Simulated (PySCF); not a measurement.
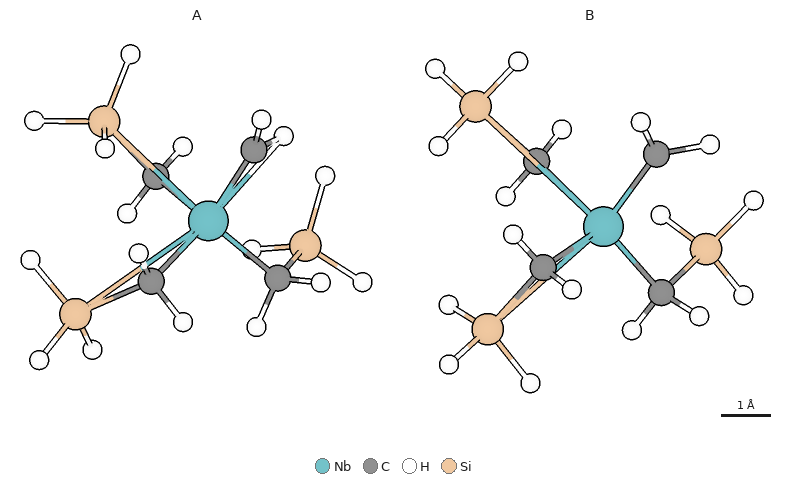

Two geometries of C$_{4}$H$_{17}$NbSi$_{3}$, drawn at one scale. One is the start of a relaxation, the other its converged end. Style: ball-and-stick. Shown at a tilt.

Theory: PySCF, PBE0-D3(BJ)/def2-SVP geometry optimisation, gas phase. 

Which of the two is the end point?

Structure A is the relaxed one. The start comes from GFN2-xTB. Its atoms were then displaced at random by about 0.03 Å. The energy falls by 128.8 kJ/mol in 22 geometry steps. The largest move after the best rigid fit is that of an H atom, 1.43 Å. By element the largest moves are H 1.43 Å, Si 0.54 Å, C 0.46 Å, Nb 0.21 Å. Among the contacts that change: Nb–Si 3.628 → 3.011 Å, H–Nb 2.789 → 2.339 Å, C–Nb 2.344 → 2.133 Å, H–Si 1.406 → 1.511 Å. Bond angles that change, for instance: Nb–C–H 123.8° → 146.3°, Nb–C–H 120.9° → 98.8°, Nb–C–Si 113.8° → 97.0°. Among other motions, torsion angles change about C–Nb by about 35°, C–Nb by about 25°.

Time and hardware: a run of the PBE0-D3(BJ)/def2-SVP geometry optimisation behind this (25 atoms in its input) took 25 min (wall time) on one thread of Arm Neoverse N1, with a peak memory of 1.2 GiB. The host was shared with other jobs.
